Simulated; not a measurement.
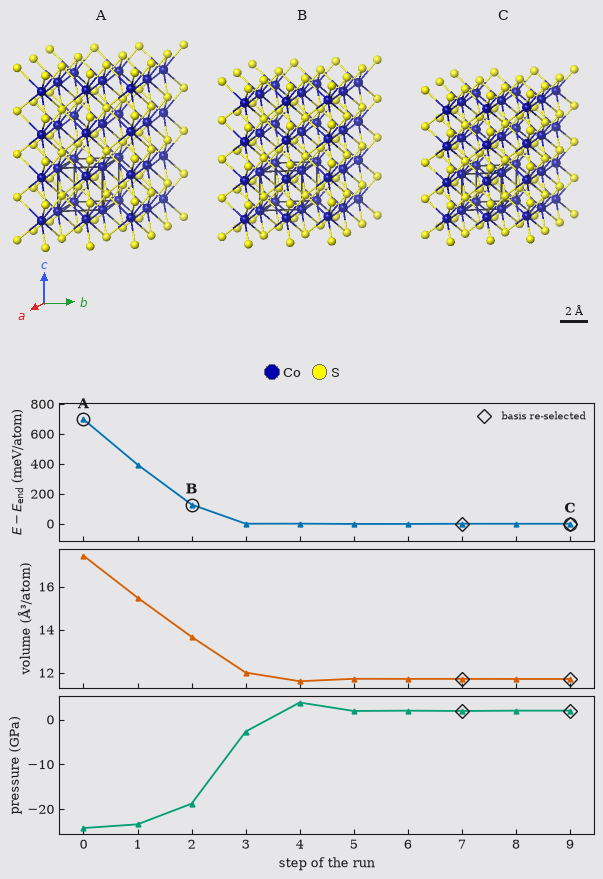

Frames of a relaxation of solid CoS (a generated structure, set up in P-6m2), marked on the history of the run. The picture is a ball-and-stick view of the cell of the calculation, repeated 2 × 2 × 3 with one cell outlined, seen slightly off an axis.

The run lets cell and atoms move.

All numbers below come from Kohn-Sham DFT of a periodic cell, LDA, built-in PAW.

Input file:
```yaml
crystal:
  lattice:
    - [3.45552284, 0.0, 0.0]
    - [-1.72776142, 2.99257056, 0.0]
    - [0.0, 0.0, 3.37241909]
  atoms:
    - { symbol: Co, position: [0.0, 0.0, 0.0], spin: 2.0 }
    - { symbol: S, position: [0.6666666667, 0.3333333333, 0.5] }
hamiltonian:
  xc: lda
  pseudopotentials: { kind: paw }
magnetization:
  spin_polarized: true
kpoints:
  mp_grid: { grid: [7, 7, 6] }
scf:
  occupations: { method: fermi_dirac, width: 0.05 }
output:
  forces: true
  stress: true
  eigenvalues: true
relax:
  f_tol: 0.01
  max_steps: 40
  cell: { stress_tol: 0.05, p_target: 2.0 }
```

Run as
```bash
dft run input.yaml --threads 2 --pin off --max-ram 5632MiB --backend cpu --events-out ev --progress --plain --runs-dir out
```

### What happens along the run?

After 7 accepted moves (9 points after the start) the energy has fallen by 698 meV per atom. With the target pressure of 2 GPa, the enthalpy E + pV changes by −769 meV per atom. All forces vanish by symmetry, so only the cell relaxes. The pressure goes from −24.24 to 2.00 GPa. At 2 points the geometry stayed and the basis and grid were re-selected for the new cell (energy shift of 1.2 meV per atom at most each time). No atom moves by more than 0.005 Å relative to the cell. The volume changes by −32.8 %, with a = b 3.456 → 3.089 Å (−10.6 %), c 3.372 → 2.835 Å (−15.9 %). Some distances before and after: S–S 3.372 → 2.835 Å, Co–S 2.612 → 2.278 Å. Among the angles between lasting bonds that change: Co–S–Co 80.4° → 77.0°, S–Co–S 80.4° → 77.0°, S–Co–S 82.8° → 85.4°. The space group stays P-6m2 (No. 187). Cost: 23 s on 2 threads of Arm Neoverse V2 (shared host), peak memory 0.32 GiB. From step 0 to 2: volume −21.6 %, energy −569 meV per atom. From step 2 to 9: volume −14.3 %, energy −128 meV per atom.

```tsv
step	E − E(0), meV/atom	pressure, GPa	volume, Å³/atom	note
0	0.00	-24.24	17.437	
1	-302.41	-23.41	15.488	
2	-569.37	-18.79	13.669	
3	-697.33	-2.68	12.009	
4	-696.98	3.81	11.606	
5	-698.93	1.93	11.719	
6	-698.88	2.00	11.715	
7	-697.70	1.92	11.715	same geometry, new basis
8	-697.64	2.00	11.710	
9	-697.64	2.00	11.710	same geometry, new basis
```

Limits of the set-up: only the magnetic order of this start and cell was tried (total moment 0.4 μB per cell).
